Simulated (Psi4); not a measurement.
# Run report: CH6FNSSi, energy and gradient calculation

The run: energy and gradient calculation of CH6FNSSi. Method and program: HF/cc-pVDZ, RHF (Psi4 1.11).

The geometry comes from this level: PBE0-D4/def2-TZVP.

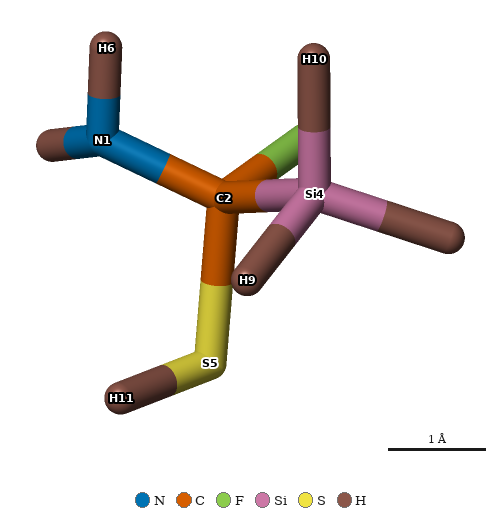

Figure 1. The structure as given in the input (stick view, seen at a tilt; atoms are numbered from 1 in the order of the input). Bond lengths as drawn: C–F 1.42 Å, C–N 1.40 Å, C–S 1.83 Å, C–Si 1.91 Å, H–N 1.01 Å, H–S 1.34 Å and H–Si 1.48 to 1.49 Å.

The input (calc.dat)
```
memory 1600 mb

molecule system {
  0 1
  N     -0.255900     0.937900     1.111700
  C      0.048700     0.532000    -0.191700
  F      1.057800     1.325800    -0.790200
  Si     0.626800    -1.285500    -0.288300
  S     -1.378700     0.805600    -1.303800
  H      0.510600     0.799900     1.757600
  H     -0.603600     1.888400     1.155800
  H      1.130100    -1.552400    -1.654400
  H     -0.525900    -2.161600     0.032800
  H      1.708200    -1.499600     0.713800
  H     -2.252900     0.152500    -0.522700
  symmetry c1
}

set basis cc-pVDZ
set scf_type df
set diis false
set scf_initial_accelerator none
set maxiter 80

e, wfn = gradient("hf", return_wfn=True)
```

Hardware: 1 thread of Intel Xeon (Sapphire Rapids), 16 GiB of memory available, shared host.

Launch command:
```bash
psi4 calc.dat calc.out -n 1
```

The program's output
```
Psi4 1.11 release

gradient() will perform analytic gradient computation.

   => Loading Basis Set <=

    Name: CC-PVDZ
    Role: ORBITAL
    Keyword: BASIS

         ---------------------------------------------------------
                                   SCF
                              RHF Reference
                        1 Threads,   1525 MiB Core
         ---------------------------------------------------------

  ==> Geometry <==

    Molecular point group: c1
    Full point group: C1

    Geometry (in Angstrom), charge = 0, multiplicity = 1:

       Center              X                  Y                   Z               Mass
    ------------   -----------------  -----------------  -----------------  -----------------
         N           -0.170490857571     0.648644999327     1.562180282348    14.003074004430
         C            0.134109142429     0.242744999327     0.258780282348    12.000000000000
         F            1.143209142429     1.036544999327    -0.339719717652    18.998403162730
         SI           0.712209142429    -1.574755000673     0.162180282348    27.976926534650
         S           -1.293290857571     0.516344999327    -0.853319717652    31.972071174400
         H            0.596009142429     0.510644999327     2.208080282348     1.007825032230
         H           -0.518190857571     1.599144999327     1.606280282348     1.007825032230
         H            1.215509142429    -1.841655000673    -1.203919717652     1.007825032230
         H           -0.440490857571    -2.450855000673     0.483280282348     1.007825032230
         H            1.793609142429    -1.788855000673     1.164280282348     1.007825032230
         H           -2.167490857571    -0.136755000673    -0.072219717652     1.007825032230

  Running in c1 symmetry.

  Rotational constants: A =      0.12173  B =      0.08029  C =      0.06941 [cm^-1]
  Rotational constants: A =   3649.41077  B =   2407.06566  C =   2080.98005 [MHz]
  Nuclear repulsion =  307.606974284243336

  Charge       = 0
  Multiplicity = 1
  Electrons    = 58
  Nalpha       = 29
  Nbeta        = 29

  ==> Algorithm <==

  SCF Algorithm Type is DF.
  DIIS disabled.
  MOM disabled.
  Fractional occupation disabled.
  Guess Type is SAD.
  Energy threshold   = 1.00e-08
  Density threshold  = 1.00e-08
  Integral threshold = 1.00e-12

  ==> Primary Basis <==

  Basis Set: CC-PVDZ
    Blend: CC-PVDZ
    Number of shells: 52
    Number of basis functions: 108
    Number of Cartesian functions: 113
    Spherical Harmonics?: true
    Max angular momentum: 2

   => Loading Basis Set <=

    Name: (CC-PVDZ AUX)
    Role: JKFIT
    Keyword: DF_BASIS_SCF

  ==> Integral Setup <==

  DFHelper Memory: AOs need 0.054 GiB; user supplied 1.118 GiB.
  SCF_SUBTYPE=INCORE selected. In-core MEM_DF algorithm will be used.
  Using in-core AOs.

  ==> MemDFJK: Density-Fitted J/K Matrices <==

    J tasked:                   Yes
    K tasked:                   Yes
    wK tasked:                   No
    Memory [MiB]:              1144
    Algorithm:                 Core
    Schwarz Cutoff:           1E-12
    Mask sparsity (%):       0.0171
    Fitting Condition:        1E-10

   => Auxiliary Basis Set <=

  Basis Set: (CC-PVDZ AUX)
    Blend: CC-PVDZ-JKFIT
    Number of shells: 198
    Number of basis functions: 572
    Number of Cartesian functions: 653
    Spherical Harmonics?: true
    Max angular momentum: 3

  Minimum eigenvalue in the overlap matrix is 5.2277780551E-03.
  Reciprocal condition number of the overlap matrix is 1.0514398304E-03.
    Using symmetric orthogonalization.

  ==> Pre-Iterations <==

  SCF Guess: Superposition of Atomic Densities via on-the-fly atomic UHF (no occupation information).

   -------------------------
    Irrep   Nso     Nmo
   -------------------------
     A        108     108
   -------------------------
    Total     108     108
   -------------------------

  ==> Iterations <==

                           Total Energy        Delta E     RMS |[F,P]|

   @DF-RHF iter SAD:  -881.05726495278384   -8.81057e+02   0.00000e+00
   @DF-RHF iter   1:  -881.58342996468195   -5.26165e-01   4.00764e-03
   @DF-RHF iter   2:  -881.68065321472841   -9.72233e-02   1.92852e-03
   @DF-RHF iter   3:  -881.69514648795052   -1.44933e-02   1.05773e-03
   @DF-RHF iter   4:  -881.69868573670794   -3.53925e-03   6.45786e-04
   @DF-RHF iter   5:  -881.69981006207786   -1.12433e-03   3.98886e-04
   @DF-RHF iter   6:  -881.70021070769417   -4.00646e-04   2.57319e-04
   @DF-RHF iter   7:  -881.70036779119346   -1.57083e-04   1.67782e-04
   @DF-RHF iter   8:  -881.70043230619581   -6.45150e-05   1.12014e-04
   @DF-RHF iter   9:  -881.70046022586644   -2.79197e-05   7.53987e-05
   @DF-RHF iter  10:  -881.70047263576976   -1.24099e-05   5.13700e-05
   @DF-RHF iter  11:  -881.70047831189765   -5.67613e-06   3.51643e-05
   @DF-RHF iter  12:  -881.70048094512629   -2.63323e-06   2.42094e-05
   @DF-RHF iter  13:  -881.70048218418162   -1.23906e-06   1.67067e-05
   @DF-RHF iter  14:  -881.70048277118644   -5.87005e-07   1.15592e-05
   @DF-RHF iter  15:  -881.70048305113414   -2.79948e-07   8.00659e-06
   @DF-RHF iter  16:  -881.70048318505883   -1.33925e-07   5.55223e-06
   @DF-RHF iter  17:  -881.70048324932395   -6.42651e-08   3.85215e-06
   @DF-RHF iter  18:  -881.70048328020243   -3.08785e-08   2.67396e-06
   @DF-RHF iter  19:  -881.70048329506221   -1.48598e-08   1.85652e-06
   @DF-RHF iter  20:  -881.70048330221675   -7.15454e-09   1.28924e-06
   @DF-RHF iter  21:  -881.70048330566431   -3.44755e-09   8.95373e-07
   @DF-RHF iter  22:  -881.70048330732482   -1.66051e-09   6.21881e-07
   @DF-RHF iter  23:  -881.70048330812665   -8.01833e-10   4.31937e-07
   @DF-RHF iter  24:  -881.70048330851228   -3.85626e-10   3.00015e-07
   @DF-RHF iter  25:  -881.70048330869793   -1.85651e-10   2.08385e-07
   @DF-RHF iter  26:  -881.70048330878831   -9.03810e-11   1.44740e-07
   @DF-RHF iter  27:  -881.70048330883276   -4.44516e-11   1.00532e-07
   @DF-RHF iter  28:  -881.70048330885220   -1.94404e-11   6.98265e-08
   @DF-RHF iter  29:  -881.70048330886266   -1.04592e-11   4.84986e-08
   @DF-RHF iter  30:  -881.70048330886743   -4.77485e-12   3.36848e-08
   @DF-RHF iter  31:  -881.70048330886959   -2.16005e-12   2.33956e-08
   @DF-RHF iter  32:  -881.70048330887141   -1.81899e-12   1.62492e-08
   @DF-RHF iter  33:  -881.70048330887164   -2.27374e-13   1.12856e-08
   @DF-RHF iter  34:  -881.70048330887198   -3.41061e-13   7.83813e-09
  Energy and wave function converged.

  ==> Post-Iterations <==

    Orbital Energies [Eh]
    ---------------------

    Doubly Occupied:

       1A    -91.962268     2A    -68.791984     3A    -26.281847
       4A    -15.577894     5A    -11.366269     6A     -8.966346
       7A     -6.648132     8A     -6.646805     9A     -6.644423
      10A     -6.142309    11A     -4.248162    12A     -4.248045
      13A     -4.248011    14A     -1.591835    15A     -1.226443
      16A     -1.012706    17A     -0.857019    18A     -0.755524
      19A     -0.706065    20A     -0.691944    21A     -0.660196
      22A     -0.649092    23A     -0.547301    24A     -0.524668
      25A     -0.491705    26A     -0.487133    27A     -0.447214
      28A     -0.438935    29A     -0.367256

    Virtual:

      30A      0.137671    31A      0.170568    32A      0.180918
      33A      0.188735    34A      0.199028    35A      0.213433
      36A      0.236688    37A      0.261177    38A      0.311870
      39A      0.385238    40A      0.411899    41A      0.438182
      42A      0.482301    43A      0.526584    44A      0.558548
      45A      0.563194    46A      0.574198    47A      0.611243
      48A      0.626059    49A      0.634558    50A      0.687537
      51A      0.698775    52A      0.728855    53A      0.735698
      54A      0.772805    55A      0.800787    56A      0.828958
      57A      0.852677    58A      0.889973    59A      0.911208
      60A      0.973245    61A      1.009268    62A      1.057629
      63A      1.074369    64A      1.107083    65A      1.109846
      66A      1.150843    67A      1.181325    68A      1.240849
      69A      1.260983    70A      1.370634    71A      1.423608
      72A      1.466594    73A      1.476637    74A      1.511569
      75A      1.560639    76A      1.632893    77A      1.664157
      78A      1.686612    79A      1.717323    80A      1.750831
      81A      1.769311    82A      1.788079    83A      1.834775
      84A      1.865183    85A      1.878850    86A      1.938154
      87A      1.954712    88A      1.967744    89A      2.042400
      90A      2.092427    91A      2.127292    92A      2.142919
      93A      2.278112    94A      2.315166    95A      2.337625
      96A      2.375040    97A      2.390179    98A      2.778198
      99A      2.802018   100A      2.852009   101A      2.903093
     102A      3.171598   103A      3.343417   104A      4.011906
     105A      4.014535   106A      4.195491   107A      4.227622
     108A      4.469639

    Final Occupation by Irrep:
              A
    DOCC [    29 ]
    NA   [    29 ]
    NB   [    29 ]

  @DF-RHF Final Energy:  -881.70048330887198

   => Energetics <=

    Nuclear Repulsion Energy =            307.6069742842433357
    One-Electron Energy =               -1832.1598555584412225
    Two-Electron Energy =                 642.8523979653259630
    Total Energy =                       -881.7004833088719806

Computation Completed

Properties will be evaluated at   0.000000,   0.000000,   0.000000 [a0]

Properties computed using the SCF density matrix

 Multipole Moments:

 ------------------------------------------------------------------------------------
     Multipole            Electronic (a.u.)      Nuclear  (a.u.)        Total (a.u.)
 ------------------------------------------------------------------------------------

 L = 1.  Multiply by 2.5417464519 to convert [e a0] to [Debye]
 Dipole X            :          0.4726727           -0.6475520           -0.1748792
 Dipole Y            :          4.5675963           -4.8518530           -0.2842567
 Dipole Z            :         -3.3741978            4.2209988            0.8468010
 Magnitude           :                                                    0.9101959

 ------------------------------------------------------------------------------------

	total time  =          2 seconds =       0.03 minutes

         ------------------------------------------------------------
                                   SCF GRAD
         ------------------------------------------------------------

  ==> Geometry <==

    Molecular point group: c1
    Full point group: C1

    Geometry (in Angstrom), charge = 0, multiplicity = 1:

       Center              X                  Y                   Z               Mass
    ------------   -----------------  -----------------  -----------------  -----------------
         N           -0.170490857571     0.648644999327     1.562180282348    14.003074004430
         C            0.134109142429     0.242744999327     0.258780282348    12.000000000000
         F            1.143209142429     1.036544999327    -0.339719717652    18.998403162730
         SI           0.712209142429    -1.574755000673     0.162180282348    27.976926534650
         S           -1.293290857571     0.516344999327    -0.853319717652    31.972071174400
         H            0.596009142429     0.510644999327     2.208080282348     1.007825032230
         H           -0.518190857571     1.599144999327     1.606280282348     1.007825032230
         H            1.215509142429    -1.841655000673    -1.203919717652     1.007825032230
         H           -0.440490857571    -2.450855000673     0.483280282348     1.007825032230
         H            1.793609142429    -1.788855000673     1.164280282348     1.007825032230
         H           -2.167490857571    -0.136755000673    -0.072219717652     1.007825032230

  Nuclear repulsion =  307.606974284243336

  ==> Basis Set <==

  Basis Set: CC-PVDZ
    Blend: CC-PVDZ
    Number of shells: 52
    Number of basis functions: 108
    Number of Cartesian functions: 113
    Spherical Harmonics?: true
    Max angular momentum: 2

  ==> DFJKGrad: Density-Fitted SCF Gradients <==

    Gradient:                    1
    J tasked:                  Yes
    K tasked:                  Yes
    wK tasked:                  No
    Integrals threads:           1
    Memory [MiB]:             1144
    Schwarz Cutoff:          1E-12
    Fitting Condition:       1E-10

   => Auxiliary Basis Set <=

  Basis Set: (CC-PVDZ AUX)
    Blend: CC-PVDZ-JKFIT
    Number of shells: 198
    Number of basis functions: 572
    Number of Cartesian functions: 653
    Spherical Harmonics?: true
    Max angular momentum: 3

  -Total Gradient:
     Atom            X                  Y                   Z
    ------   -----------------  -----------------  -----------------
       1        0.000625116610    -0.004704070233    -0.007631665284
       2       -0.007533777677    -0.006405280314     0.007691043896
       3        0.006775345900     0.005808633226    -0.006662686481
       4       -0.004072013475     0.004518224710     0.000300102113
       5        0.004947366816    -0.000428623351    -0.000418588132
       6        0.004316226722    -0.003613488761     0.004913043641
       7       -0.005114528183     0.005916000314    -0.000405437130
       8       -0.000103984508     0.000387032158    -0.000258605527
       9       -0.000073776568     0.000117142334    -0.000079319785
      10        0.000026996319    -0.000031845676     0.000117725709
      11        0.000207028054    -0.001563724410     0.002434386984

	total time  =          2 seconds =       0.03 minutes

    Psi4 run time: 0:00:04.01
```

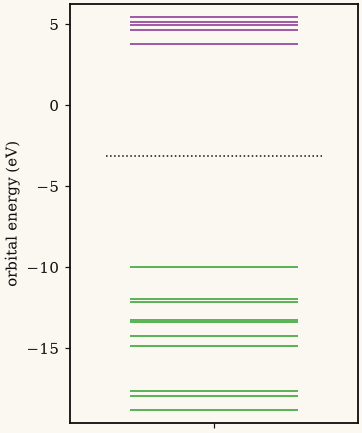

Figure 2. Orbital energies near the frontier; the dotted line parts filled from empty levels, and levels within 0.02 eV of each other stand side by side. Highest filled −9.99 eV, lowest empty 3.75 eV, 13.74 eV apart.

Key numbers

```csv
quantity,value
outcome,converged
total energy,−881.700483 hartree
basis functions,108
largest force,0.644 eV/Å
HOMO,−9.99 eV
LUMO,3.75 eV
dipole moment,2.31 D
wall time,5.1 s
peak memory,0.28 GiB
```
